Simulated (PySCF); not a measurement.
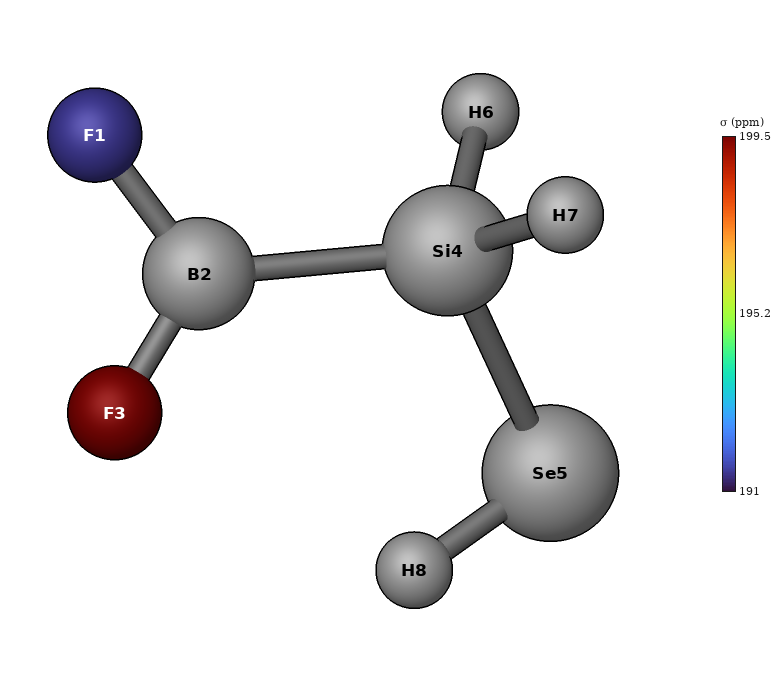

Atoms are coloured by their isotropic NMR shieldings (F only, the others grey). Geometry: a frame of a GFN2-xTB molecular-dynamics simulation, not a minimum. Level of theory: GIAO PBE0/pcSseg-1 NMR shielding, non-relativistic, gas phase (PySCF 2.14.0).

Give the isotropic NMR shieldings of the F atoms atom by atom.

```
atom  σ (ppm)
  F1    191.5
  F3    199.5
```

Run time: the PBE0/pcSseg-1 NMR shielding run behind this (8 atoms in its input) needed 22 s of wall time on one thread (processor not recorded).
